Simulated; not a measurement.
# Mn on the Al site in AlP: how the atoms around it move

Mn on the Al site in AlP, a crystal with space group F4̄3m: neutral, in a supercell of 64 atoms whose total spin moment was set to 4 μB. The atoms were relaxed with r²SCAN.

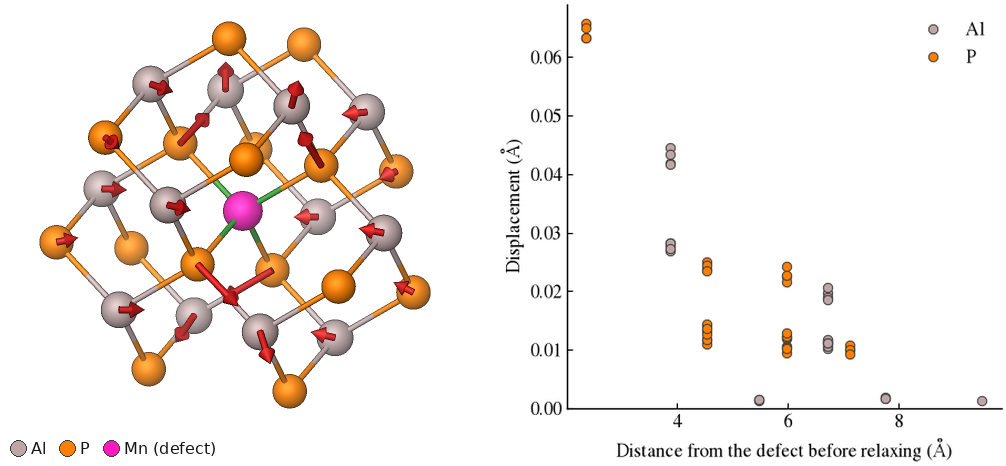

Left: the surroundings of the defect before relaxing, with arrows 23 times as long as the displacements. Right: how far each other atom moves.

The nearest neighbours of the Mn atom are four P. Their distance from it grows from 2.37 to 2.39 Å on average. Most of their motion is sideways. The largest displacement of another atom is 0.07 Å; beyond 5.5 Å, half the shortest distance between a defect and its periodic image, no atom moves by more than 0.03 Å.

Measured cost: 5.8 min on 4 threads of Arm Neoverse N1, shared host (relaxation of atoms, r2SCAN, spin-polarised, MnAl31P32, 64 atoms, k-mesh 1×1×1, cutoff 500 eV).
